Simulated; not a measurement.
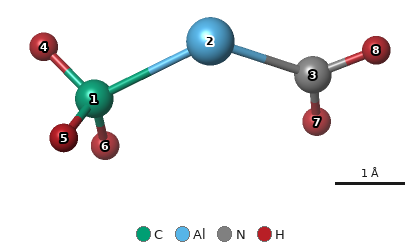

*The structure (ball-and-stick view, seen at a tilt; atoms are numbered from 1 in the order of the input). Sticks mark near contacts.*

Bond lengths as drawn: Al–C 1.98 Å, Al–N 1.78 Å, C–H 1.10 Å and H–N 1.01 to 1.02 Å.

**CH5AlN: single-point calculation**

- system: CH5AlN, multiplicity 2
- method: CCSD(T)/def2-SVP, UHF

The geometry was optimised with PBE0/def2-SVP.

Input file
```yaml
basis:
  gaussian: {orbitals: def2-SVP}
crystal:
  periodic: [false, false, false]
  atoms:
    - {symbol: C, position_ang: [-1.252496, 1.060854, -0.080154]}
    - {symbol: Al, position_ang: [0.415974, 0.007587, -0.172502]}
    - {symbol: "N", position_ang: [0.485965, -1.543550, 0.704077]}
    - {symbol: H, position_ang: [-1.650417, 1.265761, -1.087341]}
    - {symbol: H, position_ang: [-1.074607, 2.036529, 0.401424]}
    - {symbol: H, position_ang: [-2.026453, 0.526666, 0.496586]}
    - {symbol: H, position_ang: [-0.272197, -1.937774, 1.254492]}
    - {symbol: H, position_ang: [1.286531, -2.165573, 0.731017]}
magnetization: {spin_polarized: true, initial_magnetization: 1}
correlation: {method: ccsd_t, frozen_orbitals: {Al: 5, C: 1, H: 0, "N": 1}}
scf: {omitted_lower_state_checks: [cluster_reference, increment]}
```

Run on 1 thread of Arm Neoverse V2, 128 GiB of memory available, shared host.

Command:
```bash
dft run run.yaml --threads 1 --pin off --max-ram 3480MiB --events-out events.jsonl --progress --plain --runs-dir runs
```

What the program printed
```
Functional definition: HF
  name "HF"
  exchange = exact_x
  correlation = 0
these checks for a lower state are left out or cut short: cluster_reference, increment
711 factors; integrals over basis functions are off by at most 1.3e-3 eV
mean field evaluation 1: about -9166.3270 eV, gradient 2.7e1 eV
mean field evaluation 2: about -9166.3304 eV, gradient 2.7e1 eV
mean field evaluation 4: about -9170.2882 eV, gradient 2.5e0 eV
mean field evaluation 8: about -9170.4012 eV, gradient 7.9e-2 eV
mean field -9170.40072480 eV, -337.0060107156 hartree, gradient 2.9e-6 eV, S^2 0.753853; 0 other end points of the search recorded, 0 dependent functions left out
7 core orbitals not correlated: weight in the atoms' cores, before any rotation towards them, 1.000 or more for the frozen orbitals, at most 0.000 for the correlated occupied ones
reference -9170.40072480 eV, -337.0060107156 hartree; 9, 8 occupied and 55, 56 virtual orbitals, 711 factors
second order -10.02237811 eV of doubles, -0.00000000 eV of singles
cycle   1  -10.59696970 eV  change   -5.7e-1 eV  update   7.3e-2
cycle   2  -10.87441516 eV  change   -2.8e-1 eV  update   2.5e-2
cycle   3  -10.94282118 eV  change   -6.8e-2 eV  update   1.4e-2
cycle   4  -10.94072396 eV  change    2.1e-3 eV  update   4.8e-3
cycle   5  -10.93900552 eV  change    1.7e-3 eV  update   2.1e-3
cycle   6  -10.93890409 eV  change    1.0e-4 eV  update   6.7e-4
cycle   7  -10.93894665 eV  change   -4.3e-5 eV  update   2.3e-4
cycle   8  -10.93899497 eV  change   -4.8e-5 eV  update   1.0e-4
cycle   9  -10.93898698 eV  change    8.0e-6 eV  update   4.0e-5
cycle  10  -10.93898284 eV  change    4.1e-6 eV  update   1.5e-5
perturbative correction -0.29597234 eV, -0.0108767828 hartree
Total energy: -9181.63567998 eV, -337.4188877031 hartree
Checks for a lower state left out: cluster_reference, increment
```

Key numbers

| quantity | value |
| --- | --- |
| outcome | converged |
| total energy | −337.418888 hartree |
| SCF energy | −337.006011 hartree |
| MP2 energy | −337.374326 hartree |
| CCSD energy | −337.408011 hartree |
| correlation energy | −0.412877 hartree |
| (T) correction | −0.010877 hartree |
| basis functions | 71 |
| T1 diagnostic | 0.015 |
| ⟨S²⟩ | 0.754 |
| SCF solution under orbital rotations | stable |
| wall time | 6.6 s |
| peak memory | 0.3 GiB |
